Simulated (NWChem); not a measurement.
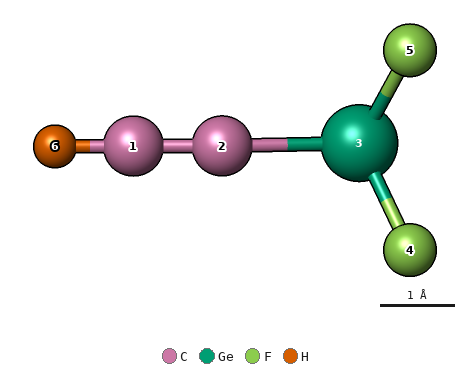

**Figure 1.** The input geometry (ball-and-stick view, seen on its broad side; atoms are numbered from 1 in the order of the input). Sticks mark near contacts. Bond lengths as drawn: C–C 1.21 Å, C–Ge 1.89 Å, C–H 1.07 Å and F–Ge 1.73 Å.

# Energy and gradient calculation, with input and output: C2HF2Ge

System: C2HF2Ge, multiplicity 2.
Method: MP2/6-31G*, UHF (NWChem 7.3.0).

The geometry comes from this level: PBE0-D4/def2-TZVP.

The input
```
START input
TITLE "C2HF2Ge"
memory stack 880 mb heap 220 mb global 1100 mb
GEOMETRY noautosym nocenter noautoz
   C    -0.190100    0.518400    1.692900
   C    -0.131400    0.204200    0.530300
   Ge   -0.289600   -0.139700   -1.323100
   F    -0.276600   -1.850600   -1.565100
   F     1.142900    0.424100   -2.108200
   H    -0.213200    0.779700    2.727000
END
BASIS spherical bse
   * library 6-31G*
END
SCF
   nopen 1
   uhf
   thresh 1e-08
   maxiter 80
   print low
END
MP2
   freeze core 13
   tight
END
TASK mp2 gradient
```

Run on 1 thread of AMD EPYC (Zen 5), 32 GiB of memory available, shared host.

Launched with:
```bash
nwchem input.nw > input.out
```

What the program printed
```
Northwest Computational Chemistry Package (NWChem) 7.3.0
             --------------------------------------------------------

           Job information
           ---------------

    nwchem branch   = 7.3.0
    use scalapack   = T
    input           = input.nw
    prefix          = input.
    data base       = ./input.db
    status          = startup
    nproc           =        1

           Memory information
           ------------------

    heap     =     28835836 doubles =      220.0 Mbytes
    stack    =    115343361 doubles =      880.0 Mbytes
    global   =    144179200 doubles =     1100.0 Mbytes (distinct from heap & stack)
    total    =    288358397 doubles =     2200.0 Mbytes
    verify   = yes
    hardfail = no

           Directory information
           ---------------------

  0 permanent = .
  0 scratch   = .

                                NWChem Input Module
                                -------------------

                                      C2HF2Ge
                                      -------

 Scaling coordinates for geometry "geometry" by  1.889725989
 (inverse scale =  0.529177249)

                             Geometry "geometry" -> ""
                             -------------------------

 Output coordinates in angstroms (scale by  1.889725989 to convert to a.u.)

  No.       Tag          Charge          X              Y              Z
 ---- ---------------- ---------- -------------- -------------- --------------
    1 C                    6.0000    -0.19010000     0.51840000     1.69290000
    2 C                    6.0000    -0.13140000     0.20420000     0.53030000
    3 Ge                  32.0000    -0.28960000    -0.13970000    -1.32310000
    4 F                    9.0000    -0.27660000    -1.85060000    -1.56510000
    5 F                    9.0000     1.14290000     0.42410000    -2.10820000
    6 H                    1.0000    -0.21320000     0.77970000     2.72700000

      Atomic Mass
      -----------

      C                 12.000000
      Ge                73.921900
      F                 18.998400
      H                  1.007825

 Effective nuclear repulsion energy (a.u.)     338.4395195673

            Nuclear Dipole moment (a.u.)
            ----------------------------
        X                 Y               Z
 ---------------- ---------------- ----------------
    -6.8270130789   -23.0425628143  -112.1225451626

            XYZ format geometry
            -------------------
     6
 geometry
 C                    -0.19010000     0.51840000     1.69290000
 C                    -0.13140000     0.20420000     0.53030000
 Ge                   -0.28960000    -0.13970000    -1.32310000
 F                    -0.27660000    -1.85060000    -1.56510000
 F                     1.14290000     0.42410000    -2.10820000
 H                    -0.21320000     0.77970000     2.72700000

 ==============================================================================
                                internuclear distances
 ------------------------------------------------------------------------------
       center one      |      center two      | atomic units |  angstroms
 ------------------------------------------------------------------------------
    2 C                |   1 C                |     2.27852  |     1.20574
    3 Ge               |   2 C                |     3.57472  |     1.89166
    4 F                |   3 Ge               |     3.26541  |     1.72798
    5 F                |   3 Ge               |     3.26562  |     1.72809
    6 H                |   1 C                |     2.01606  |     1.06685
 ------------------------------------------------------------------------------
                         number of included internuclear distances:          5
 ==============================================================================

 ==============================================================================
                                 internuclear angles
 ------------------------------------------------------------------------------
        center 1       |       center 2       |       center 3       |  degrees
 ------------------------------------------------------------------------------
    2 C                |   1 C                |   6 H                |   178.19
    1 C                |   2 C                |   3 Ge               |   171.12
    2 C                |   3 Ge               |   4 F                |   108.46
    2 C                |   3 Ge               |   5 F                |   108.45
    4 F                |   3 Ge               |   5 F                |   104.67
 ------------------------------------------------------------------------------
                            number of included internuclear angles:          5
 ==============================================================================

 Summary of "ao basis" -> "" (spherical)
 ------------------------------------------------------------------------------
       Tag                 Description            Shells   Functions and Types
 ---------------- ------------------------------  ------  ---------------------
 *                           6-31G*                   on all atoms

                      Basis "ao basis" -> "ao basis" (spherical)
                      -----
  [basis functions not shown]

 Summary of "ao basis" -> "ao basis" (spherical)
 ------------------------------------------------------------------------------
       Tag                 Description            Shells   Functions and Types
 ---------------- ------------------------------  ------  ---------------------
 C                           6-31G*                  6       14   3s2p1d
 Ge                          6-31G*                 12       32   5s4p3d
 F                           6-31G*                  6       14   3s2p1d
 H                           6-31G*                  2        2   2s

                                 NWChem SCF Module
                                 -----------------

                                      C2HF2Ge

  ao basis        = "ao basis"
  functions       =    90
  atoms           =     6
  alpha electrons =    32
  beta  electrons =    31
  charge          =   0.00
  wavefunction    = UHF
  input vectors   = atomic
  output vectors  = ./input.movecs
  use symmetry    = F
  symmetry adapt  = F

 Forming initial guess at       0.0s

 Starting SCF solution at       0.5s

  ga_iter_lsolve: convergence stagnant ... aborting solve
  ga_iter_lsolve: convergence stagnant ... aborting solve

       Final UHF  results
       ------------------

         Total SCF energy =  -2350.247527302058
      One electron energy =  -3949.339034164659
      Two electron energy =   1260.651987295347
 Nuclear repulsion energy =    338.439519567253

                       Sz =      0.5000
                 Sz(Sz+1) =      0.7500
                      S^2 =      0.7623

        Time for solution =     68.9s

                   NWChem MP2 Semi-direct Energy/Gradient Module
                   ---------------------------------------------

                                      C2HF2Ge

  Basis functions       =     90
  Molecular orbitals    =     90
  Frozen core           =     13
  Frozen virtuals       =      0
  Active alpha occupied =     19
  Active beta occupied  =     18
  Active alpha virtual  =     58
  Active beta virtual   =     59
  Use MO symmetry       = F
  Use skeleton AO sym   = F

  AO/Fock/Back tols     =   1.0D-11  1.0D-11  1.0D-11

 GA uses MA = F    GA memory limited = T

 Available:
  local mem=  1.26D+08
 global mem=  1.44D+08
 local disk=  0.00D+00
   1 passes of  19:        5242880                     291773                  24131938.
   1 passes of  19: M    126152078           G      144137489           F     120909198.

 Semi-direct pass number   1 of   1  for UHF alpha       at       69.4s
 Done moints_semi at       71.7s
 Done maket at       71.8s
 Done pijab at       71.8s
 Done wijab at       71.8s
 Done lai at       72.0s
 Done nonsep at       78.0s
 Done multipass loop at       78.0s

 GA uses MA = F    GA memory limited = T

 Available:
  local mem=  1.26D+08
 global mem=  1.44D+08
 local disk=  0.00D+00
   1 passes of  18:        5242880                     295948                  23061864.
   1 passes of  18: M    126152078           G      144137489           F     120909198.

 Semi-direct pass number   1 of   1  for UHF beta        at       78.0s
 Done moints_semi at       80.3s
 Done maket at       80.4s
 Done pijab at       80.4s
 Done wijab at       80.4s
 Done lai at       80.6s
 Done nonsep at       86.6s
 Done multipass loop at       86.6s

          -------------------------------------------
          SCF energy               -2350.247527302058
          Correlation energy          -0.820994751877
          Singlet pairs                0.000000000000
          Triplet pairs                0.000000000000
          Total MP2 energy         -2351.068522053935
          -------------------------------------------

          ---------------------------------------------------
                    Spin Component Scaled (SCS) MP2
          Same spin pairs                     -0.240214283190
          Same spin scaling factor             0.333333333333
          Opposite spin pairs                 -0.580780468687
          Opposite spin scaling fact.          1.200000000000
          SCS-MP2 correlation energy          -0.777007990155
          Total SCS-MP2 energy             -2351.024535292213
          ---------------------------------------------------

 Start laifock at       86.6s
 Done laifock at       87.3s
                                NWChem CPHF Module
                                ------------------

    scftype = UHF
     nalpha =   32
      nbeta =   31
  variables =     3685
  tolerance =   1.0D-06
  max. iter =  100

 SCF residual:    6.0253500907256230E-009

            ----- linear solve (tol: 1.0E-06 prod-acc: 2.2E-14) -----

               iter nbas    rnorm     rnorm-scal   ratio     time
               ---- ---- ----------- ----------- --------- -------
                  1    1  5.7620E-02  4.2550E-01    0.0000    88.9
                  2    2  1.3946E-02  1.0299E-01    0.2420    89.7
                  3    3  1.0409E-02  7.6863E-02    0.7463    90.5
                  4    4  9.4358E-03  6.9679E-02    0.9065    91.3
                  5    5  8.5219E-03  6.2930E-02    0.9031    92.1
                  6    6  7.3679E-03  5.4408E-02    0.8646    92.9
                  7    7  6.5492E-03  4.8363E-02    0.8889    93.7
                  8    8  5.8192E-03  4.2972E-02    0.8885    94.5
                  9    9  4.8926E-03  3.6130E-02    0.8408    95.2
                 10   10  2.8877E-03  2.1325E-02    0.5902    96.0
                 11   11  1.1938E-03  8.8156E-03    0.4134    96.8
                 12   12  4.0786E-04  3.0118E-03    0.3416    97.6
                 13   13  1.2041E-04  8.8914E-04    0.2952    98.4
                 14   14  3.7792E-05  2.7908E-04    0.3139    99.1
                 15   15  1.2542E-05  9.2620E-05    0.3319    99.9
                 16   16  4.8305E-06  3.5671E-05    0.3851   100.6
                 17   17  2.1152E-06  1.5620E-05    0.4379   101.3
                 18   18  8.1851E-07  6.0443E-06    0.3870   101.9
                 19   19  2.6062E-07  1.9245E-06    0.3184   102.6
                 20   20  9.0799E-08  6.7051E-07    0.3484   103.2

 CPHF converged to   6.7D-07 in   20 iters

 Start make_tot_dens at      103.2s
 Done make_tot_dens at      103.2s
                Dipole Moments (a.u.)
                --------------
         Nuclear       SCF       SCF+MP2
       ----------- ----------- -----------
 X      -6.827013   -0.818472   -0.663045
 Y     -23.042563    0.718330    0.603486
 Z    -112.122545    0.870711    0.795787

 MP2 alpha    natural orbital occupation numbers

              1
    1    1.0000
    2    1.0000
    3    1.0000
    4    1.0000
    5    1.0000
    6    1.0000
    7    1.0000
    8    1.0000
    9    1.0000
   10    1.0000
   11    1.0000
   12    1.0000
   13    1.0000
   14    1.0740
   15    1.0441
   16    0.9965
   17    0.9965
   18    0.9965
   19    0.9964
   20    0.9963
   21    0.9962
   22    0.9950
   23    0.9950
   24    0.9940
   25    0.9887
   26    0.9881
   27    0.9878
   28    0.9875
   29    0.9866
   30    0.9845
   31    0.9830
   32    0.9815
   33    0.0157
   34    0.0132
   35    0.0127
   36    0.0096
   37    0.0093
   38    0.0077
   39    0.0072
   40    0.0060
   41    0.0054
   42    0.0049
   43    0.0046
   44    0.0046
   45    0.0044
   46    0.0042
   47    0.0037
   48    0.0037
   49    0.0035
   50    0.0035
   51    0.0034
   52    0.0022
   53    0.0021
   54    0.0020
   55    0.0020
   56    0.0019
   57    0.0019
   58    0.0019
   59    0.0019
   60    0.0019
   61    0.0019
   62    0.0019
   63    0.0019
   64    0.0018
   65    0.0018
   66    0.0014
   67    0.0014
   68    0.0012
   69    0.0011
   70    0.0007
   71    0.0007
   72    0.0007
   73    0.0006
   74    0.0005
   75    0.0005
   76    0.0005
   77    0.0004
   78    0.0003
   79    0.0003
   80    0.0003
   81    0.0003
   82    0.0002
   83    0.0002
   84    0.0000
   85    0.0000
   86   -0.0000
   87   -0.0001
   88   -0.0002
   89   -0.0524
   90   -0.0817

 MP2 beta     natural orbital occupation numbers

              1
    1    1.0000
    2    1.0000
    3    1.0000
    4    1.0000
    5    1.0000
    6    1.0000
    7    1.0000
    8    1.0000
    9    1.0000
   10    1.0000
   11    1.0000
   12    1.0000
   13    1.0000
   14    1.0845
   15    1.0434
   16    0.9966
   17    0.9965
   18    0.9964
   19    0.9964
   20    0.9964
   21    0.9954
   22    0.9949
   23    0.9948
   24    0.9894
   25    0.9888
   26    0.9878
   27    0.9868
   28    0.9860
   29    0.9853
   30    0.9817
   31    0.9809
   32    0.0171
   33    0.0121
   34    0.0119
   35    0.0114
   36    0.0088
   37    0.0076
   38    0.0072
   39    0.0062
   40    0.0053
   41    0.0051
   42    0.0046
   43    0.0046
   44    0.0045
   45    0.0040
   46    0.0035
   47    0.0035
   48    0.0034
   49    0.0033
   50    0.0033
   51    0.0024
   52    0.0022
   53    0.0020
   54    0.0020
   55    0.0019
   56    0.0019
   57    0.0019
   58    0.0019
   59    0.0019
   60    0.0019
   61    0.0018
   62    0.0018
   63    0.0018
   64    0.0018
   65    0.0014
   66    0.0013
   67    0.0011
   68    0.0007
   69    0.0007
   70    0.0007
   71    0.0005
   72    0.0005
   73    0.0005
   74    0.0004
   75    0.0004
   76    0.0004
   77    0.0002
   78    0.0002
   79    0.0002
   80    0.0002
   81    0.0001
   82    0.0001
   83    0.0001
   84    0.0000
   85   -0.0000
   86   -0.0000
   87   -0.0001
   88   -0.0010
   89   -0.0520
   90   -0.0935

  MP2 natural orbitals output to ./input.mp2nos

                         mp2 ENERGY GRADIENTS

    atom               coordinates                        gradient
                 x          y          z           x          y          z
   1 C      -0.359237   0.979634   3.199117   -0.002349  -0.003110  -0.019167
   2 C      -0.248310   0.385882   1.002122    0.005232   0.000250   0.014704
   3 Ge     -0.547265  -0.263995  -2.500296    0.002341  -0.000952   0.002421
   4 F      -0.522698  -3.497127  -2.957610    0.000218   0.006024   0.000731
   5 F       2.159768   0.801433  -3.983920   -0.004890  -0.002230   0.002679
   6 H      -0.402890   1.473419   5.153283   -0.000552   0.000017  -0.001367

                 ----------------------------------------
                 |  Time  |  1-e(secs)   |  2-e(secs)   |
                 ----------------------------------------
                 |  CPU   |       0.00   |       4.24   |
                 ----------------------------------------
                 |  WALL  |       0.00   |       4.24   |
                 ----------------------------------------
 -----------------------
 Task  times  cpu:      108.3s     wall:      108.3s
 Total times  cpu:      108.3s     wall:      108.3s
```

Key numbers

| quantity | value |
| --- | --- |
| outcome | converged |
| total energy | −2351.068522 hartree |
| SCF energy | −2350.247527 hartree |
| correlation energy | −0.820995 hartree |
| basis functions | 90 |
| largest force | 1.006 eV/Å |
| ⟨S²⟩ | 0.762 |
| wall time | 1.8 min |
| peak memory | 0.35 GiB |
